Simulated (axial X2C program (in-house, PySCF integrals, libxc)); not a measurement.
Relativistic diatomic calculation, with input and output: HsP⁺

System: HsP⁺, single determinant with Ω = 4 (not the lowest found). The distance is the PBE0 minimum at charge 1.
Method: expectation values, HF and Kohn-Sham, two-component X2C with atomic mean-field Coulomb and Gaunt terms, Hs dyall-cv3z, P dyall-v3z (cores contracted) (axial X2C program (in-house, PySCF integrals, libxc)).

### Key numbers

- outcome: converged; the levels of theory disagree widely
- hardware: 1 thread of Intel Xeon (Granite Rapids), 64 GiB of memory available, shared host
- wall time: 9.3 s
- peak memory: 0.53 GiB

### The input
```
{"zs": [108, 15], "q": 1, "bas": ["dyall-cv3z", "dyall-v3z"], "r0": 2.27, "levels": ["PBE0", "HF", "B3LYP", "TPSSh", "BP86"], "nst": 3}
```

The line is the task of a batch: nuclear charges, charge, bases, the levels to run, a first guess of the distance and further settings. This report covers the levels named above. The log is that of the reference distance, started from orbitals converged before.

Launched within a batch (the task file carries these settings):
```bash
python <driver script> task.json out
```

### Log
```
two-component X2C + atomic mean field  PBE0
basis functions 267  fitting functions 1233  grid points 5076
iter        total energy     max residual
   1     -43118.127016498     1.30e-05
   2     -43118.127016500     1.86e-05
   3     -43118.127016503     5.23e-06
converged
one-electron -58829.89602135  Coulomb 16043.37194628  exact exchange -169.29447588  xc functional -522.02109166  nuclear repulsion 414.33885050  atomic mean-field constant -54.62622439
```

### Expectation values by level of theory

| quantity | PBE0 | HF | B3LYP | TPSSh | BP86 |
| --- | --- | --- | --- | --- | --- |
| effective field for an electron dipole moment (GV/cm) | −11.9 | −563 | −7.99 | −3.55 | 1.49 |
| field gradient at the first nucleus (a.u.) | −0.413 | −3.54 | −0.427 | −0.654 | −0.178 |
| field gradient at the second nucleus (a.u.) | −1.61 | −1.76 | −1.59 | −1.52 | −1.45 |
| A∥/gI, first nucleus (MHz) | 872 | 611 | 912 | 939 | 973 |
| A∥/gI, second nucleus (MHz) | 8.73 | −8.58 | 11.4 | 11.3 | 11.6 |

Each column comes from one determinant with 2 or more unpaired spinors, which can mix states, in a basis with contracted cores. The levels disagree widely: the effective field runs from −563 to 1.49 GV/cm, A∥/gI at the second nucleus runs from −8.58 to 11.6 MHz and the field gradient at the first nucleus runs from −3.54 to −0.178 a.u. They may not all have settled in the same state, and these values aren't reliable properties of the molecule.

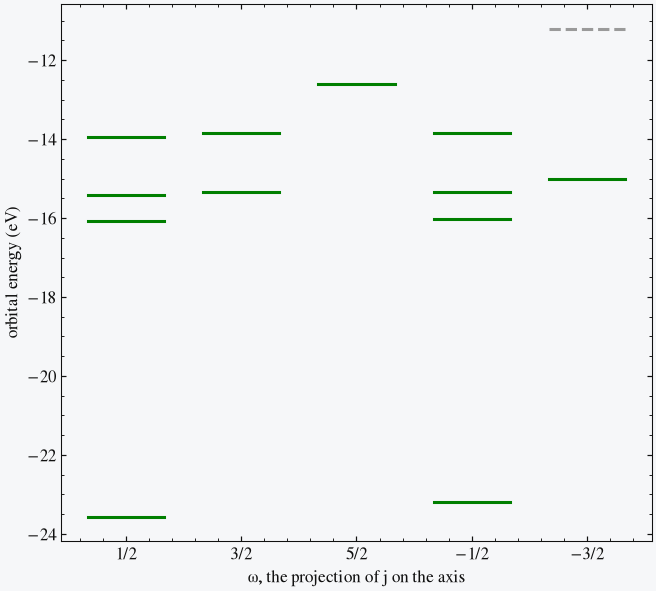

Orbital energies (PBE0) near the frontier at 2.07 Å, filled (solid) and empty (dashed). The highest filled spinor (5/2; 99 % Hs d) lies at −12.62 eV, the lowest empty one (−3/2; 80 % Hs d, 16 % P p) at −11.20 eV.
